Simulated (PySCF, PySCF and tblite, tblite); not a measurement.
# C5H5FN2O: a path driven as rotation about a bond, and NMR exchange

Aim: the barrier and rate of rotation about a bond in C5H5FN2O (`C=C[C@@H](F)c1ncno1`), and what it does to NMR lines.

Programs: PySCF 2.14.0 with density-fitted response routines of our own, and tblite 0.8.0. All values are computed, except where a source is named. Atoms count from 0 throughout.

## 1. The starting structure

14 atoms, charge 0, multiplicity 1; geometry from: force field or distance geometry start.

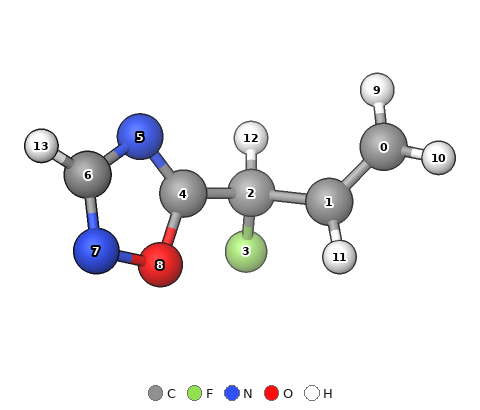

The starting geometry (carbon grey, fluorine green, nitrogen blue, oxygen red, hydrogen white), atoms numbered.

## 2. GFN2-xTB relaxation, start minimum

Job settings and geometry (Å):

```
{"job": {"xc": "GFN2-xTB", "basis": "xTB", "kind": "relax"}, "charge": 0, "multiplicity": 1}
C     -2.535800     0.283300     0.752800
C     -1.590000     0.053900    -0.162400
C     -0.410200    -0.894300     0.035200
F     -0.458400    -1.815100    -0.977500
C      0.913900    -0.226000     0.072100
N      1.692400     0.063600     1.083500
C      2.755200     0.672000     0.464100
N      2.670200     0.774800    -0.855900
O      1.437800     0.166200    -1.137200
H     -2.550800    -0.193700     1.733100
H     -3.360300     0.970800     0.531900
H     -1.640000     0.544400    -1.116700
H     -0.545800    -1.448900     0.976800
H      3.621100     1.048400     0.995100
```

Command:

```console
OMP_NUM_THREADS=1 python ens_run.py task.json out
```

One launch serves the whole session.

The log of the run:

```text
step      E/eV     max force
  0    -756.96894    2.675
  1    -757.11814    0.872
  2    -757.13792    0.536
  3    -757.14446    0.259
  4    -757.15060    0.264
  5    -757.15682    0.277
  6    -757.16015    0.153
  7    -757.16287    0.121
  8    -757.16491    0.151
  9    -757.16672    0.102
 10    -757.16813    0.091
 11    -757.16906    0.072
 12    -757.16969    0.079
 13    -757.17033    0.072
 14    -757.17116    0.080
 15    -757.17207    0.089
 16    -757.17288    0.078
 17    -757.17356    0.064
 18    -757.17420    0.067
 19    -757.17491    0.082
 20    -757.17568    0.083
 21    -757.17640    0.062
 22    -757.17693    0.055
 23    -757.17731    0.042
 24    -757.17763    0.049
 25    -757.17795    0.053
 26    -757.17824    0.049
 27    -757.17847    0.052
 28    -757.17870    0.052
 29    -757.17903    0.048
 30    -757.17956    0.072
 31    -757.18026    0.089
 32    -757.18089    0.069
 33    -757.18130    0.036
 34    -757.18157    0.050
 35    -757.18184    0.054
 36    -757.18210    0.048
 37    -757.18228    0.030
 38    -757.18240    0.026
 39    -757.18250    0.026
 40    -757.18261    0.030
 41    -757.18272    0.025
 42    -757.18283    0.030
 43    -757.18296    0.032
 44    -757.18313    0.039
 45    -757.18332    0.040
 46    -757.18349    0.036
 47    -757.18364    0.035
 48    -757.18378    0.037
 49    -757.18394    0.039
 50    -757.18415    0.036
 51    -757.18439    0.045
 52    -757.18469    0.047
 53    -757.18503    0.050
 54    -757.18541    0.058
 55    -757.18587    0.054
 56    -757.18654    0.071
 57    -757.18756    0.073
 58    -757.18864    0.073
 59    -757.18921    0.062
 60    -757.18918    0.111
 61    -757.18966    0.057
 62    -757.18982    0.051
 63    -757.19006    0.031
 64    -757.19048    0.033
 65    -757.19059    0.028
 66    -757.19070    0.023
 67    -757.19075    0.020
 68    -757.19080    0.022
 69    -757.19085    0.016
 70    -757.19088    0.016
 71    -757.19090    0.011
 72    -757.19092    0.013
 73    -757.19093    0.014
 74    -757.19096    0.010
 75    -757.19098    0.012
 76    -757.19099    0.009
 77    -757.19099    0.008
 78    -757.19100    0.007
 79    -757.19101    0.007
 80    -757.19101    0.009
 81    -757.19102    0.009
 82    -757.19103    0.011
 83    -757.19105    0.013
 84    -757.19106    0.011
 85    -757.19108    0.012
 86    -757.19109    0.009
 87    -757.19111    0.013
 88    -757.19114    0.019
 89    -757.19117    0.021
 90    -757.19121    0.013
 91    -757.19124    0.014
 92    -757.19128    0.017
 93    -757.19134    0.023
 94    -757.19142    0.028
 95    -757.19150    0.020
 96    -757.19156    0.019
 97    -757.19161    0.015
 98    -757.19165    0.017
 99    -757.19168    0.014
100    -757.19169    0.010
101    -757.19170    0.009
102    -757.19171    0.006
103    -757.19172    0.005
104    -757.19172    0.006
105    -757.19173    0.005
106    -757.19173    0.003
107    -757.19173    0.002
```

Relaxing gained 0.223 eV and moved the atoms by 0.29 Å on average (rms).

## 3. Relaxed scan, rotation

Job settings and geometry (Å):

```
{"job": {"xc": "GFN2-xTB", "basis": "xTB", "coordinate": [["t", [5, 4, 2, 1], 0.16666666666666666], ["t", [5, 4, 2, 3], 0.16666666666666666], ["t", [5, 4, 2, 12], 0.16666666666666666], ["t", [8, 4, 2, 1], 0.16666666666666666], ["t", [8, 4, 2, 3], 0.16666666666666666], ["t", [8, 4, 2, 12], 0.16666666666666666]], "kind": "drive"}, "charge": 0, "multiplicity": 1}
C     -2.252985     0.436897     0.791094
C     -1.565755    -0.054062    -0.220972
C     -0.448874    -1.050071    -0.058663
F     -0.437815    -1.928816    -1.116466
C      0.839984    -0.299106    -0.012700
N      1.517631    -0.004949     1.057138
C      2.541220     0.735618     0.561187
N      2.492250     0.885927    -0.726756
O      1.380450     0.217498    -1.115828
H     -2.062386     0.134044     1.807195
H     -3.029850     1.165875     0.641080
H     -1.741252     0.247569    -1.243628
H     -0.547506    -1.638791     0.860452
H      3.314212     1.151894     1.171637
```

The log of the run:

```text
point  coordinate     E/eV
  0     27.000     -757.18558
  1     41.900     -757.17061
  2     56.900     -757.15288
  3     72.000     -757.13673
  4     87.000     -757.12493
  5    102.100     -757.11933
  6    117.100     -757.11984
  7    132.100     -757.12576
  8    147.200     -757.13598
  9    162.200     -757.14896
 10    177.200     -757.16174
 11    192.100     -757.17034
```

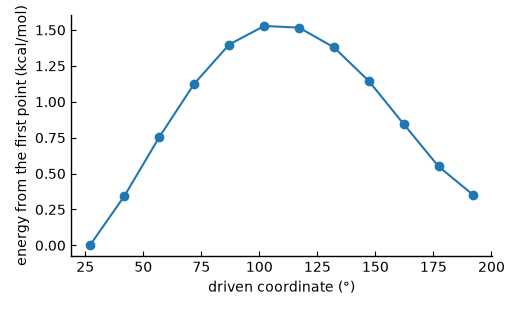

Energy along the scan.

## 4. Nudged elastic band, leg 1

The job, as its differences from that of step 3:

```diff
@@ -1,2 +1,2 @@
-{"job": {"xc": "GFN2-xTB", "basis": "xTB", "coordinate": [["t", [5, 4, 2, 1], 0.16666666666666666], ["t", [5, 4, 2, 3], 0.16666666666666666], ["t", [5, 4, 2, 12], 0.16666666666666666], ["t", [8, 4, 2, 1], 0.16666666666666666], ["t", [8, 4, 2, 3], 0.16666666666666666], ["t", [8, 4, 2, 12], 0.16666666666666666]], "kind": "drive"}, "charge": 0, "multiplicity": 1}
+{"job": {"xc": "GFN2-xTB", "basis": "xTB", "kind": "neb"}, "charge": 0, "multiplicity": 1}
 C     -2.252985     0.436897     0.791094
```

The log of the run:

```text
image   E - E0 / eV
  0       0.0000
  1       0.0223
  2       0.0573
  3       0.0743
  4       0.0647
  5       0.0396
  6       0.0172
```

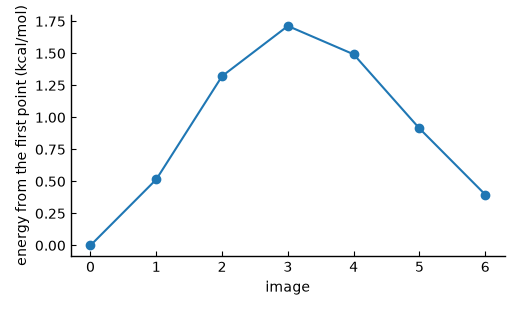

Energy along the band.

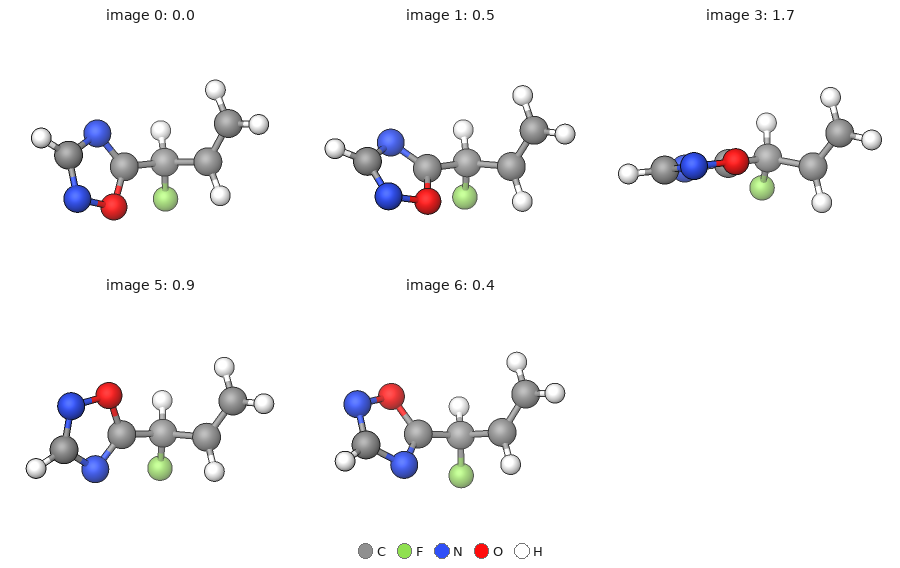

Images along the band, with energies in kcal/mol.

## 5. Saddle search, leg 1

Job settings and geometry (Å):

```
{"job": {"xc": "GFN2-xTB", "basis": "xTB", "kind": "saddle"}, "charge": 0, "multiplicity": 1}
C     -2.423409     0.446525     0.296832
C     -1.569741    -0.165216    -0.501016
C     -0.423327    -0.987470     0.012680
F     -0.262782    -2.125379    -0.743440
C      0.852097    -0.202339    -0.004417
N      2.066830    -0.649660     0.084475
C      2.805903     0.488216     0.068368
N      2.090534     1.567086    -0.022296
O      0.806407     1.133666    -0.069125
H     -2.350707     0.367527     1.369025
H     -3.225701     1.050059    -0.088006
H     -1.632776    -0.095088    -1.576519
H     -0.607157    -1.322563     1.044501
H      3.873831     0.494635     0.128939
```

The log of the run:

```text
step      E/eV     max force
  0    -757.11743   0.0594
  1    -757.11934   0.0550
  2    -757.11942   0.0355
  3    -757.11947   0.0051
  4    -757.11946   0.0071
  5    -757.11945   0.0094
  6    -757.11947   0.0030
lowest wavenumbers (cm-1): -25.6 49.0 153.5 166.4 270.5 354.8
```

Point group C1; 1 imaginary mode, 26i cm⁻¹, carried by O8, N5, F3, C0. Steps downhill from it reached both ends.

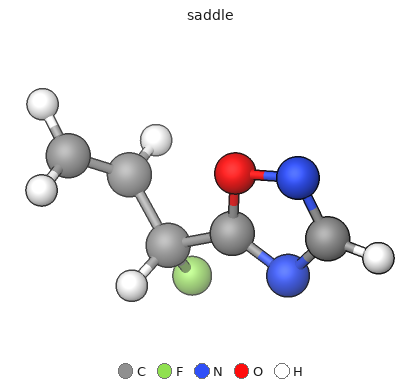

The saddle point.

## 6. Shieldings, start: PBE0/pcSseg-1 in dichloromethane

Job settings and geometry (Å):

```
{"job": {"kind": "nmr", "xc": "PBE0", "basis": "pcSseg-1", "solvent": "dichloromethane", "pop": false}, "charge": 0, "multiplicity": 1}
C     -2.252985     0.436897     0.791094
C     -1.565755    -0.054062    -0.220972
C     -0.448874    -1.050071    -0.058663
F     -0.437815    -1.928816    -1.116466
C      0.839984    -0.299106    -0.012700
N      1.517631    -0.004949     1.057138
C      2.541220     0.735618     0.561187
N      2.492250     0.885927    -0.726756
O      1.380450     0.217498    -1.115828
H     -2.062386     0.134044     1.807195
H     -3.029850     1.165875     0.641080
H     -1.741252     0.247569    -1.243628
H     -0.547506    -1.638791     0.860452
H      3.314212     1.151894     1.171637
```

The log of the run:

```text
coarse grid: 12832 points
cycle   1  E = -477.3135720649  dE =  1.726e+00  |g| = 6.689e-01  |ddm| = 3.540e+00
cycle   2  E = -477.2320877370  dE =  8.148e-02  |g| = 9.600e-01  |ddm| = 1.015e+00
cycle   3  E = -477.3953241951  dE = -1.632e-01  |g| = 1.051e-01  |ddm| = 6.298e-01
cycle   4  E = -477.3972435503  dE = -1.919e-03  |g| = 4.811e-02  |ddm| = 1.050e-01
cycle   5  E = -477.3977488260  dE = -5.053e-04  |g| = 1.433e-02  |ddm| = 4.029e-02
cycle   6  E = -477.3977854184  dE = -3.659e-05  |g| = 4.830e-03  |ddm| = 1.124e-02
cycle   7  E = -477.3977902687  dE = -4.850e-06  |g| = 8.077e-04  |ddm| = 3.382e-03
final grid: 127696 points
cycle   8  E = -477.4658286996  dE = -3.400e-05  |g| = 1.154e-02  |ddm| = 2.944e-02
cycle   9  E = -477.4657898251  dE =  3.887e-05  |g| = 1.901e-02  |ddm| = 1.729e-02
cycle  10  E = -477.4658533360  dE = -6.351e-05  |g| = 1.831e-03  |ddm| = 1.057e-02
cycle  11  E = -477.4658540362  dE = -7.002e-07  |g| = 4.589e-04  |ddm| = 1.466e-03
cycle  12  E = -477.4658540720  dE = -3.585e-08  |g| = 1.743e-04  |ddm| = 4.118e-04
cycle  13  E = -477.4658540779  dE = -5.892e-09  |g| = 4.340e-05  |ddm| = 1.266e-04
cycle  14  E = -477.4658540783  dE = -3.723e-10  |g| = 1.495e-05  |ddm| = 3.898e-05
converged SCF energy = -477.4658540783

GIAO shielding tensors (ppm)
atom      isotropic    diamagn.    paramagn.     s11        s22        s33       span
  0 C       56.647     254.082    -197.435    -59.107     58.633    170.415    229.522
  1 C       44.061     257.061    -213.000    -71.356     61.456    142.083    213.439
  2 C       93.733     240.257    -146.523     67.320     83.112    130.768     63.448
  3 F      394.485     471.246     -76.760    377.618    386.764    419.075     41.457
  4 C        1.106     259.829    -258.723    -70.740    -11.549     85.606    156.346
  5 N       -5.840     330.231    -336.071   -165.919    -61.723    210.122    376.042
  6 C       22.903     253.500    -230.597    -76.690     35.822    109.577    186.267
  7 N     -122.050     321.191    -443.241   -327.136   -109.627     70.612    397.748
  8 O      -66.169     400.525    -466.694   -207.889   -128.442    137.823    345.712
  9 H       25.629      30.658      -5.028     22.025     24.824     30.039      8.014
 10 H       25.759      28.491      -2.732     23.070     24.927     29.280      6.210
 11 H       24.990      31.311      -6.322     23.209     23.937     27.823      4.613
 12 H       24.900      29.534      -4.634     22.141     24.358     28.201      6.060
 13 H       22.986      28.428      -5.442     20.878     23.415     24.665      3.787
```

It took 20 s on 1 thread of Arm Neoverse V2, shared host; peak memory 0.9 GiB.

In short: HOMO -8.13 eV, LUMO -1.29 eV; dipole 3.09 D.

[end of part 1 of 2]
